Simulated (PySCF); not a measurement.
# C$_{7}$H$_{6}$NSi (SMILES N#Cc1ccc([SiH2])cc1) (doublet): what the fields show

```tsv
atom	x (Å)	y (Å)	z (Å)
N	-4.1605	0.6099	-0.5917
C	-3.0341	0.4425	-0.4303
C	-1.6591	0.2390	-0.2341
C	-1.0307	0.7109	0.9292
C	0.3126	0.5144	1.1147
C	1.0975	-0.1605	0.1543
Si	2.8904	-0.4183	0.4058
C	0.4463	-0.6281	-1.0083
C	-0.8964	-0.4352	-1.2009
H	-1.6199	1.2292	1.6722
H	0.7848	0.8828	2.0148
H	3.6821	-1.1049	-0.5947
H	3.5425	0.0725	1.6030
H	1.0226	-1.1492	-1.7602
H	-1.3825	-0.7971	-2.0956
```

Geometry: GFN2-xTB.

Computed with PySCF 2.14.0, density-fitted response routines, UKS B3LYP, pcH-1 on C H N Si, non-relativistic, mean-field spin-orbit, GIAO.

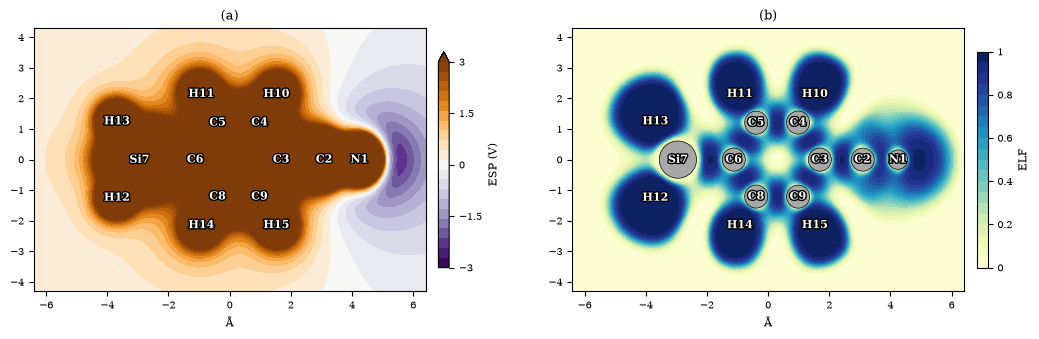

Figure 1. (a) molecular electrostatic potential; (b) ELF on the molecular plane. Grey discs cover the atomic cores in the ELF map.

**What do the fields say about this system?**

- Atoms in the plane: N, C, Si and H.
- C–N (1.15 Å): the ELF peaks at about 0.90 between the atoms; a short, multiple covalent bond.
- C–C (1.37 Å): the ELF peaks at about 0.95 between the atoms: a covalent bond.
- C–Si (1.83 Å): the ELF peaks at about 0.95 between the atoms: a shared electron pair.
- C–H (1.08 Å): the ELF climbs to about 1 towards the hydrogen, as it does in any bond to H (a covalent bond by its length).
- C–C (1.41 Å): the ELF peaks at about 0.95 between the atoms, as expected for a covalent bond.
- The ELF also peaks beside N1, away from the bonds: non-bonding electrons, paired or unpaired.
- In this plane, outside the dense part of the molecule, the potential is most negative (−2.3 V) near N1.

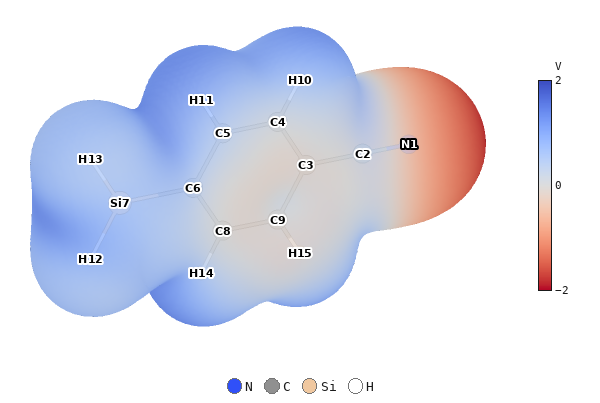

Figure 2. The electrostatic potential painted on the density surface at 0.002 e/bohr³, seen at a tilt; the colour scale runs from red (negative) to blue (positive).

**Describe the electrostatic potential map.**

The most negative region (about −1.9 V, or −44 kcal/mol for a unit charge) lies over N1, the most positive (about +1.3 V, or +30 kcal/mol for a unit charge) over Si7, H11 and H14. N1 is a likely acceptor of a hydrogen bond.

Timing: the PySCF run behind this (15 atoms in its input) took 1.7 min (wall time) on one thread of Arm Neoverse V1, with a peak memory of 1 GiB. The host was shared, so the time is rough.
